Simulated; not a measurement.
# Convergence of a linear-scaling basis for random alloy of the diamond Si-Ge line, x = 0.25 (64 atoms)

Wanted: errors and times of a linear-scaling basis for random alloy of the diamond Si-Ge line, x = 0.25 (64 atoms). A setting counts as converged where the r.m.s. difference of forces stays under 1 % of the r.m.s. force.

Method: Kohn-Sham DFT, PBE, PAW (set soft_2), plane waves.

## 1. Set-up

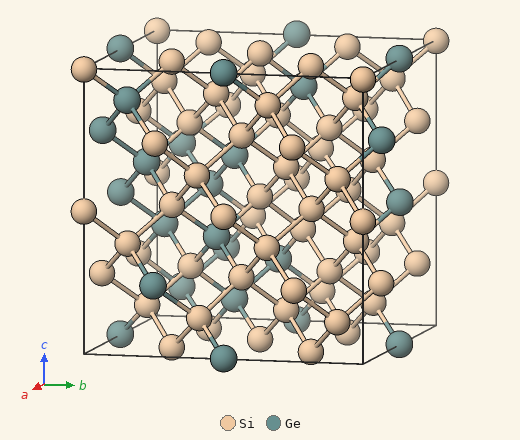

The cell as given, slightly off an axis (silicon light orange, germanium teal). Bonds to atoms that aren't drawn are left out. Some periodic images of atoms are drawn too.

The cell holds 64 atoms: 48 Si and 16 Ge. Its edges and angles: a = 11.084 Å, b = 11.084 Å, c = 11.084 Å, α = 90.0°, β = 90.0°, γ = 90.0°. It derives from Si (diamond Si-Ge) and Ge, repeated 2×2×2. Diamond Si-Ge: 64 atoms, 16 of 64 Si sites given to Ge at random, cell and internal coordinates interpolated linearly between the end members (Vegard's rule); not relaxed, displaced by a Gaussian of 0.02 Å. Lattice constants are starting values near those of PBE.

Limits known from the start: The host structure and its lattice constant were typed by rule, without a check against the phase diagram. Sampling is at Γ alone, for a cell whose shortest periodic width is 11 Å.

## 2. Plane-wave single point

The first run uses the default basis; a harder plane-wave run follows as the reference for the support functions.

Input file input.yaml:

```yaml
crystal:
  lattice:
    - [11.0835, 0.0, 0.0]
    - [0.0, 11.0835, 0.0]
    - [0.0, 0.0, 11.0835]
  atoms:
    - { symbol: Si, position: [0.99925, 0.9999, 0.99615] }
    - { symbol: Ge, position: [0.12796, 0.12176, 0.12348] }
    - { symbol: Ge, position: [0.00091, 0.24775, 0.24809] }
    - { symbol: Si, position: [0.12336, 0.376, 0.37914] }
    - { symbol: Si, position: [0.25007, 0.99798, 0.25097] }
    - { symbol: Ge, position: [0.37392, 0.12497, 0.37712] }
    - { symbol: Si, position: [0.24865, 0.25002, 0.99842] }
    - { symbol: Ge, position: [0.37472, 0.37546, 0.12322] }
    - { symbol: Si, position: [0.99939, 0.99957, 0.49885] }
    - { symbol: Ge, position: [0.12286, 0.12244, 0.62472] }
    - { symbol: Si, position: [0.99951, 0.25403, 0.74561] }
    - { symbol: Si, position: [0.1252, 0.37567, 0.87745] }
    - { symbol: Si, position: [0.25091, 0.99848, 0.75] }
    - { symbol: Si, position: [0.37598, 0.12443, 0.87639] }
    - { symbol: Ge, position: [0.24663, 0.25312, 0.50265] }
    - { symbol: Ge, position: [0.37439, 0.3761, 0.62509] }
    - { symbol: Ge, position: [0.9985, 0.50016, 0.00181] }
    - { symbol: Si, position: [0.12431, 0.62432, 0.12487] }
    - { symbol: Si, position: [0.00078, 0.75231, 0.24885] }
    - { symbol: Si, position: [0.12592, 0.87539, 0.37165] }
    - { symbol: Ge, position: [0.24924, 0.49976, 0.24993] }
    - { symbol: Si, position: [0.37559, 0.62132, 0.37508] }
    - { symbol: Si, position: [0.24878, 0.7474, 0.00095] }
    - { symbol: Si, position: [0.37633, 0.87382, 0.12652] }
    - { symbol: Si, position: [0.99931, 0.50012, 0.49802] }
    - { symbol: Si, position: [0.12786, 0.6202, 0.62483] }
    - { symbol: Si, position: [0.00125, 0.74633, 0.74966] }
    - { symbol: Si, position: [0.12486, 0.87649, 0.87725] }
    - { symbol: Si, position: [0.24927, 0.4975, 0.75247] }
    - { symbol: Ge, position: [0.3772, 0.62417, 0.87563] }
    - { symbol: Si, position: [0.25069, 0.75102, 0.50037] }
    - { symbol: Si, position: [0.37754, 0.87186, 0.62688] }
    - { symbol: Ge, position: [0.50069, 0.99961, 0.00212] }
    - { symbol: Si, position: [0.62077, 0.1271, 0.1257] }
    - { symbol: Si, position: [0.49796, 0.25078, 0.24945] }
    - { symbol: Ge, position: [0.62967, 0.37831, 0.3758] }
    - { symbol: Si, position: [0.7487, 0.99895, 0.24941] }
    - { symbol: Si, position: [0.87399, 0.12337, 0.37393] }
    - { symbol: Si, position: [0.7495, 0.24907, 0.99874] }
    - { symbol: Si, position: [0.87332, 0.3796, 0.12234] }
    - { symbol: Ge, position: [0.49816, 0.00078, 0.49942] }
    - { symbol: Ge, position: [0.62576, 0.12644, 0.62728] }
    - { symbol: Si, position: [0.50136, 0.24821, 0.752] }
    - { symbol: Si, position: [0.62182, 0.37479, 0.8741] }
    - { symbol: Ge, position: [0.74809, 0.00107, 0.74967] }
    - { symbol: Ge, position: [0.87684, 0.12232, 0.87653] }
    - { symbol: Si, position: [0.7509, 0.25023, 0.49744] }
    - { symbol: Si, position: [0.87455, 0.37221, 0.62124] }
    - { symbol: Si, position: [0.50592, 0.50175, 0.00323] }
    - { symbol: Si, position: [0.62423, 0.62626, 0.12626] }
    - { symbol: Si, position: [0.50109, 0.75001, 0.24959] }
    - { symbol: Si, position: [0.62127, 0.8761, 0.37576] }
    - { symbol: Si, position: [0.75202, 0.49951, 0.25314] }
    - { symbol: Si, position: [0.87419, 0.62273, 0.37669] }
    - { symbol: Si, position: [0.74915, 0.74774, 0.00023] }
    - { symbol: Si, position: [0.87637, 0.87544, 0.1259] }
    - { symbol: Si, position: [0.50741, 0.50148, 0.50276] }
    - { symbol: Si, position: [0.62142, 0.62566, 0.6264] }
    - { symbol: Si, position: [0.49934, 0.74842, 0.75072] }
    - { symbol: Si, position: [0.62443, 0.87393, 0.87707] }
    - { symbol: Si, position: [0.75241, 0.50055, 0.74918] }
    - { symbol: Si, position: [0.87593, 0.6265, 0.87614] }
    - { symbol: Si, position: [0.74738, 0.74939, 0.50065] }
    - { symbol: Si, position: [0.87612, 0.87673, 0.62637] }
kpoints:
  mp_grid: { grid: [1, 1, 1] }
hamiltonian:
  xc: pbe
scf:
  occupations: { method: fixed }
output:
  forces: true
  stress: true
  populations: true
  dos:
    method: { smearing: { sigma: 0.15 } }
    de: 0.1
    projected: { site_lists: { Ge: [Ge], Si: [Si] } }
  eigenvalues: true
  write_density: true
  write_potential: true
  volumetric_format: npy
```

Run with:

```sh
> dft run input.yaml --threads 4 --pin off --max-ram 8192MiB --backend cpu --events-out ev --progress --plain --runs-dir out
```

Numbers of over 12 decimals in the logs are rounded to 6 here.

The log of the run:

```text
Engine: dft, aarch64-unknown-linux-gnu
Pseudopotentials: kind: paw
Pseudopotential: Si, paw, valence charge 4, recommended cutoff 420 eV (normal), Si.paw
Pseudopotential: Ge, paw, valence charge 14, recommended cutoff 420 eV (normal), Ge.paw
Functional definition: PBE
  parameter kappa = 0.804
  parameter beta = 0.066725
  exchange = pbe_x(kappa = kappa, mu = beta*pi^2/3)
  correlation = pbe_c(beta = beta)
Crystal: 64 atoms, lattice volume = 1361.541 Å³
Basis set: ecut = 420 eV, 26745 PW (Γ), exchange–correlation on 150×150×150 points (8 copies of the dense FFT grid, shifted against one another)
Bands: 272, of which v1, the nominal top of the filled ones, is band 208 counted from 1 (207 counted from 0)
Symmetry: 1 space group operations
Space group: P1 (ITA 1), of the structure as read, at distance tolerance 1.1e-4 Å
k-points: 1
Non-local potential: Si, projectors of the file, l = 0: 2, l = 1: 2, l = 2: 2
Non-local potential: Ge, projectors of the file, l = 0: 2, l = 1: 2, l = 2: 3, l = 3: 1
PAW form: soft (Blöchl's): semilocal exchange-correlation on the pseudo side does not see the compensation charge
PAW one-centre angular grid: Si, 110 points (default); XC on 64 Gauss nodes
PAW one-centre angular grid: Ge, 590 points (default); XC on 64 Gauss nodes
Initial density: superposition of atomic densities (neutral atoms: chi_scale 0, normalization atom), corrected by the library's trained network
Initial wavefunctions: pseudopotential atomic-orbital guess
Functional: x = pbe(κ = 0.804, μ = 0.219515), c = pbe(β = 0.066725)
SCF iter   1: F=—  HF=-99229.942961 eV  |F-HF|=—  |Δ(HF+E_count)|=         —  Δρ=1.88e-3  dr2=9.41e-2  ethr=1.77e-3  ⟨swp⟩=5.0  Hψ=921  notcnv=0  defer=58
preconditioner: auto → Resta (q_TF=auto, 2.239 Å⁻¹)  ε∞=5.1  [insulator: Δε(μ)=0.630 eV  Ē_g=7.948 eV  n_scr=250 (ndim 8)  ℏωp=16.1 eV  f_vac=0.000  ε∞_Penn≈5.1]
SCF iter   2: F=—  HF=-99229.923356 eV  |F-HF|=—  |Δ(HF+E_count)|=   1.96e-2  Δρ=1.13e-3  dr2=2.77e-2  ethr=2.26e-5  ⟨swp⟩=2.0  Hψ=523  notcnv=0  defer=62
SCF iter   3: F=—  HF=-99229.922390 eV  |F-HF|=—  |Δ(HF+E_count)|=   9.65e-4  Δρ=5.84e-4  dr2=5.61e-3  ethr=6.65e-6  ⟨swp⟩=2.0  Hψ=424  notcnv=0  defer=62
SCF iter   4: F=—  HF=-99229.918945 eV  |F-HF|=—  |Δ(HF+E_count)|=   3.45e-3  Δρ=1.55e-4  dr2=4.77e-4  ethr=1.35e-6  ⟨swp⟩=2.0  Hψ=424  notcnv=0  defer=62
SCF iter   5: F=—  HF=-99229.919379 eV  |F-HF|=—  |Δ(HF+E_count)|=   4.34e-4  Δρ=5.77e-5  dr2=4.60e-5  ethr=1.15e-7  ⟨swp⟩=2.0  Hψ=422  notcnv=0  defer=59
SCF iter   6: F=—  HF=-99229.918759 eV  |F-HF|=—  |Δ(HF+E_count)|=   6.20e-4  Δρ=8.86e-6  dr2=1.05e-6  ethr=1.11e-8  ⟨swp⟩=2.0  Hψ=342  notcnv=0  defer=58
SCF iter   7: F=—  HF=-99229.918761 eV  |F-HF|=—  |Δ(HF+E_count)|=   2.60e-6  Δρ=2.83e-6  dr2=1.03e-7  ethr=2.52e-10  ⟨swp⟩=2.0  Hψ=422  notcnv=0  defer=58
SCF iter   8: F=-99229.918761 eV  HF=-99229.918761 eV  |F-HF|=2.37e-9  |Δ(HF+E_count)|=   6.75e-8  Δρ=1.09e-6  dr2=1.40e-8  ethr=2.40e-11  ⟨swp⟩=26.0  Hψ=2615  notcnv=0
SCF 1 converged in 8 iterations: F = -99229.918761 eV  dr2 = 1.40e-8
  greatest PAW one-centre occupation: 0.998 electrons in one spin orbital (limit 2), on the Ge atom at site 14 (counted from 0), in its partial waves of l = 2
SCF converged after 8 iterations
Free energy (F): -99229.918761 eV
Harris-Foulkes:  -99229.918761 eV  (|F-HF|=2.37e-9)
Internal energy: -99229.918761 eV  (E = F + TS)
E sigma→0 (E₀):  -99229.918761 eV
Fermi energy:    6.640237 eV
--- Per-component energies (eV) ---
  E_band       = -2438.082653
  E_kinetic    = 3715.575378
  E_local      = -54058.227738  (includes V_loc(G=0)·N_el)
  E_nonlocal   = 7942.775222
  E_hartree    = 24190.303742
  E_xc         = -3847.392484
  E_vxc        = -3264.552891  (∫ρ·V_xc dr)
  E_paw        = -56946.052235  (= ΣΔE_a)
  E_vpaw       = -5154.262328  (= ΣTr[D̂ρ^β])
  E_aug_tail   = 0.004384  (compensation charges beyond the density's cutoff)
  E_ewald      = -20226.905030
  E_smearing   = -0.000000  (= −TS)
  E_closure    = -0.000000  (closes the sum)
  Σ components = -99229.918761   (vs F -99229.918761, Δ=0.00e0)
--- Forces (eV/Å), atoms counted from 1 ---
  atom   1  Si     0.27824783    -0.64283195     0.73062765
  atom   2  Ge    -0.03711708    -0.15986117    -0.28216011
  atom   3  Ge    -0.37467120     0.62168719     0.27646034
  atom   4  Si    -0.26202208     0.07704087    -0.56067103
  atom   5  Si     0.34786136    -0.29484726    -0.15421425
  atom   6  Ge    -0.33958027     0.37413748    -0.69107088
  atom   7  Si     0.29601881    -0.11806705    -0.35948523
  atom   8  Ge     0.26689182    -0.18446700    -0.26197886
  atom   9  Si    -0.23536883    -0.37110941    -0.35672340
  atom  10  Ge    -0.05028488    -0.01722896     0.36345071
  atom  11  Si     0.08277679    -0.13251708     0.67809050
  atom  12  Si    -0.11900780    -0.32832173    -0.55256938
  atom  13  Si     0.24085246    -0.17661938     0.32213111
  atom  14  Si    -0.35321018     0.16652768    -0.38542347
[...]
atom  63  Si     0.12691206     0.21820529     0.07845046
  atom  64  Si     0.05546399    -0.66438037    -0.38178684
  max |Σ_I F_I| component: 9.28e-6 eV/Å
--- Stress (GPa, compression-positive) ---
        0.311719      -0.166213       0.054400
       -0.166213       0.315600       0.007744
        0.054400       0.007744       0.318164
  P = ⅓ Tr σ = 0.3152 GPa (3.152 kbar)
--- Band table (eV) ---
  k-point 0: bands = ["-17.8693", "-17.8556", "-17.8146", "-17.8111", [... 256 levels ...], "10.9247", "10.9564", "10.9655", "10.9836", "11.0094", "11.0186", "11.1318", "11.1539", "11.1641", "11.1751", "11.1912", "11.1945"]
--- Löwdin populations: 64 sites ---
  site symbol       q [e]
     0     Si      3.9180
     1     Ge     14.0280
     2     Ge     14.0338
[...]
63     Si      3.9506
  spilling = 0.004887 (of n_electrons = 416.000000)
```

The job ended after 16 s (4 threads of Arm Neoverse V1, shared host; peak memory 1.4 GiB).

Numbers from this run:

| Property | Result |
| --- | --- |
| free energy | -99229.9188 eV |
| free energy per atom | -1550.4675 eV/atom |
| SCF cycles | 8 |
| pressure | 0.3152 GPa |
| r.m.s. force component | 0.3637 eV/Å |
| longest force | 1.077 eV/Å |
| Fermi energy | 6.64 eV |
| gap (highest filled to lowest empty level) | 0.6161 eV |
| spilling of the projection | 0.004887 |

The r.m.s. force component of 0.36 eV/Å and the pressure of 0.32 GPa set the scale for the differences below.

## 3. Plane waves at 750 eV (750 eV)

The grid of the support functions holds more waves than the default cutoff, so they are judged against a harder plane-wave run.

input.yaml, the sections that differ from step 2:

```yaml
output:
  forces: true
  eigenvalues: true
basis:
  ecutwfc: "750 eV"
# crystal, kpoints, hamiltonian, scf: as in step 2
```

The log of the run:

```text
[...]
Crystal: 64 atoms, lattice volume = 1361.541 Å³
Basis set: ecut = 750 eV, 63461 PW (Γ), exchange–correlation on 200×200×200 points (8 copies of the dense FFT grid, shifted against one another)
Bands: 272, of which v1, the nominal top of the filled ones, is band 208 counted from 1 (207 counted from 0)
Symmetry: 1 space group operations
[...]
k-points: 1
[...]
SCF iter   1: F=—  HF=-99229.971682 eV  |F-HF|=—  |Δ(HF+E_count)|=         —  Δρ=1.89e-3  dr2=9.44e-2  ethr=1.77e-3  ⟨swp⟩=5.0  Hψ=921  notcnv=0  defer=58
[...]
SCF iter   3: F=—  HF=-99229.952353 eV  |F-HF|=—  |Δ(HF+E_count)|=   9.67e-4  Δρ=5.82e-4  dr2=5.48e-3  ethr=6.67e-6  ⟨swp⟩=2.0  Hψ=424  notcnv=0  defer=31
automatic band count: iteration 3 solves 241 bands in place of 272: the levels show a gap, and the empty bands left out lie too high to hold charge; the band table lists the bands solved (type scf.n_extra_bands for more)
SCF iter   4: F=—  HF=-99229.948760 eV  |F-HF|=—  |Δ(HF+E_count)|=   3.59e-3  Δρ=1.59e-4  dr2=5.12e-4  ethr=1.32e-6  ⟨swp⟩=2.0  Hψ=424  notcnv=0  defer=31
[...]
SCF iter   8: F=-99229.948527 eV  HF=-99229.948527 eV  |F-HF|=1.24e-9  |Δ(HF+E_count)|=   6.41e-8  Δρ=1.17e-6  dr2=1.57e-8  ethr=2.40e-11  ⟨swp⟩=15.0  Hψ=1408  notcnv=0
SCF 1 converged in 8 iterations: F = -99229.948527 eV  dr2 = 1.57e-8
[...]
SCF converged after 8 iterations
Free energy (F): -99229.948527 eV
[...]
Internal energy: -99229.948527 eV  (E = F + TS)
E sigma→0 (E₀):  -99229.948527 eV
Fermi energy:    6.640094 eV
[...]
Σ components = -99229.948527   (vs F -99229.948527, Δ=0.00e0)
--- Forces (eV/Å), atoms counted from 1 ---
  atom   1  Si     0.27831668    -0.64294209     0.73061845
  atom   2  Ge    -0.03707507    -0.15995683    -0.28222295
  atom   3  Ge    -0.37473470     0.62172250     0.27650530
  atom   4  Si    -0.26214668     0.07717970    -0.56059733
[...]
atom  64  Si     0.05549519    -0.66444981    -0.38186122
  max |Σ_I F_I| component: 5.43e-6 eV/Å
--- Band table (eV) ---
[...]
```

Elapsed: 24 s, on 4 threads; peak memory 2.8 GiB.

Forces differ from the reference by 0.054 meV/Å r.m.s., 0.015 % of their size, well within a tolerance of 1 %; the energy by -0.47 meV/atom. It took 24 s and 8 cycles; the reference's time can't be set against it, since the two runs asked for unlike analyses.

## 4. Support functions medium

With localised support functions most steps grow linearly with size, though the diagonalisation grows faster unless the density matrix is cut; this run measures error and cost at this size. Besides, the program derives a nominal cutoff of 420 eV for this run, against the reference's 750.

This step: Kohn-Sham DFT, PBE, PAW (set soft_2), localised support functions (medium).

input.yaml, the sections that differ from step 3:

```yaml
scf:
  occupations: { method: fixed }
  eigensolver: { kind: { support_functions: { accuracy: medium } } }
  max_iter: 150
# crystal, kpoints, hamiltonian, output: as in step 3
# basis: removed
```

The log of the run:

```text
Warning: scf.eigensolver.kind.support_functions: disabling space-group detection — the functions' gradient is summed over unrotated k-points, so no spatial operation reduces the k-mesh or symmetrises the density; time reversal is kept, so that k and −k are solved as one point where they differ and the mesh holds both, and exact exchange and, on two spinor components, a DFT+U term hold to it where the run has them: [...]
settings of this run that can trade accuracy for cost: scf.eigensolver.kind.support_functions [...]
[...]
Crystal: 64 atoms, lattice volume = 1361.541 Å³
Basis set: ecut = 420 eV, 26745 PW (Γ), exchange–correlation on 150×150×150 points (8 copies of the dense FFT grid, shifted against one another)
Bands: 250, of which v1, the nominal top of the filled ones, is band 208 counted from 1 (207 counted from 0)
Symmetry: 1 space group operations
k-points: 1
[...]
SCF iter   1: F=—  HF=-99221.738438 eV  |F-HF|=—  |Δ(HF+E_count)|=         —  Δρ=3.81e-2  dr2=2.01e1  ethr=1.00e-1
[...]
SCF iter  12: F=—  HF=-99229.945351 eV  |F-HF|=—  |Δ(HF+E_count)|=   5.35e-4  Δρ=8.51e-6  dr2=4.76e-7  ethr=1.24e-10  κ⁻¹=1.2e-6(r=7)
SCF iter  13: F=-99229.945793 eV  HF=-99229.945793 eV  |F-HF|=7.97e-8  |Δ(HF+E_count)|=   4.42e-4  Δρ=1.84e-6  dr2=2.50e-8  ethr=1.14e-10
SCF 1 converged in 13 iterations: F = -99229.952459 eV  dr2 = 2.50e-8
[...]
SCF converged after 13 iterations
Stability not checked: this state was not tested for a lower state beside it, because the mixer in use, unlike msr1, does not test its closes by its own steps (another_mixer; see scf.mixing.algorithm and scf.lower_state_search)
Free energy (F): -99229.952459 eV
[...]
Internal energy: -99229.952459 eV  (E = F + TS)
E sigma→0 (E₀):  -99229.952459 eV
Fermi energy:    6.640114 eV
[...]
Σ components = -99229.952459   (vs F -99229.952459, Δ=0.00e0)
--- Forces (eV/Å), atoms counted from 1 ---
  atom   1  Si     0.27833862    -0.64311269     0.73066065
  atom   2  Ge    -0.03722739    -0.15992225    -0.28208140
  atom   3  Ge    -0.37497741     0.62160618     0.27642178
  atom   4  Si    -0.26222581     0.07732197    -0.56076342
[...]
atom  64  Si     0.05555460    -0.66455887    -0.38183386
  max |Σ_I F_I| component: 1.18e-3 eV/Å
--- Band table (eV) ---
[...]
```

The job ended after 100 s (4 threads; peak memory 2.9 GiB; 6.2 min of CPU time).

The program notes that the band table was not solved further than the SCF left it and it switched symmetry off.

Keys that differ from the reference: basis.ecutwfc removed, support_functions.accuracy = "medium" and scf.max_iter = 150.

Forces differ from the reference by 0.096 meV/Å r.m.s., 0.026 % of their size, well within a tolerance of 1 %; the energy by -0.061 meV/atom. It took 4.1 times the reference's time (shared host, so rough). The two runs also began from different starting densities, which bears on cycles and time.

## 5. Support functions low

With localised support functions most steps grow linearly with size, though the diagonalisation grows faster unless the density matrix is cut; this run measures error and cost at this size. Besides, the program derives a nominal cutoff of 420 eV for this run, against the reference's 750.

This step: Kohn-Sham DFT, PBE, PAW (set soft_2), localised support functions (low).

input.yaml, the sections that differ from step 4:

```yaml
scf:
  occupations: { method: fixed }
  eigensolver: { kind: { support_functions: { accuracy: low } } }
  max_iter: 150
# crystal, kpoints, hamiltonian, output: as in step 4
```

The log of the run:

```text
[...]
Crystal: 64 atoms, lattice volume = 1361.541 Å³
Basis set: ecut = 420 eV, 26745 PW (Γ), exchange–correlation on 150×150×150 points (8 copies of the dense FFT grid, shifted against one another)
Bands: 250, of which v1, the nominal top of the filled ones, is band 208 counted from 1 (207 counted from 0)
Symmetry: 1 space group operations
k-points: 1
[...]
SCF iter   1: F=—  HF=-99221.738438 eV  |F-HF|=—  |Δ(HF+E_count)|=         —  Δρ=3.81e-2  dr2=2.01e1  ethr=1.00e-1
[...]
SCF iter   9: F=—  HF=-99229.943333 eV  |F-HF|=—  |Δ(HF+E_count)|=   8.90e-4  Δρ=4.36e-5  dr2=1.43e-5  ethr=4.30e-8  κ⁻¹=5.8e-7(r=7)
SCF iter  10: F=-99229.944144 eV  HF=-99229.944151 eV  |F-HF|=7.20e-6  |Δ(HF+E_count)|=   8.18e-4  Δρ=1.33e-5  dr2=2.09e-6  ethr=3.44e-9
SCF 1 converged in 10 iterations: F = -99229.952453 eV  dr2 = 2.09e-6
[...]
SCF converged after 10 iterations
[...]
Free energy (F): -99229.952453 eV
[...]
Internal energy: -99229.952453 eV  (E = F + TS)
E sigma→0 (E₀):  -99229.952453 eV
Fermi energy:    6.640068 eV
[...]
Σ components = -99229.952453   (vs F -99229.952453, Δ=0.00e0)
--- Forces (eV/Å), atoms counted from 1 ---
  atom   1  Si     0.27831169    -0.64321733     0.73065494
  atom   2  Ge    -0.03721477    -0.15992373    -0.28203615
  atom   3  Ge    -0.37507816     0.62156683     0.27637978
  atom   4  Si    -0.26232754     0.07741086    -0.56076710
[...]
atom  64  Si     0.05558079    -0.66459495    -0.38181251
  max |Σ_I F_I| component: 1.26e-3 eV/Å
--- Band table (eV) ---
[...]
```

Wall time 79 s (4 threads); peak memory 2.9 GiB; 5 min of CPU time.

Keys that differ from the reference: basis.ecutwfc removed, support_functions.accuracy = "low" and scf.max_iter = 150.

Forces differ from the reference by 0.12 meV/Å r.m.s., 0.032 % of their size, well within a tolerance of 1 %; the energy by -0.061 meV/atom. It took 3.2 times the reference's time (shared host, so rough). The two runs also began from different starting densities, which bears on cycles and time.

(Part 1 of 3 ends here.)

[Logs are printed without paths, hosts, clocks, repeated set-up lines and the standing remarks that a program may print on its own settings, such as how far it seeks lower states.]

[Hosts, paths, dates, database ids (printed as entryN), source tags and the programs' standing remarks are cut or masked in the printed files.]
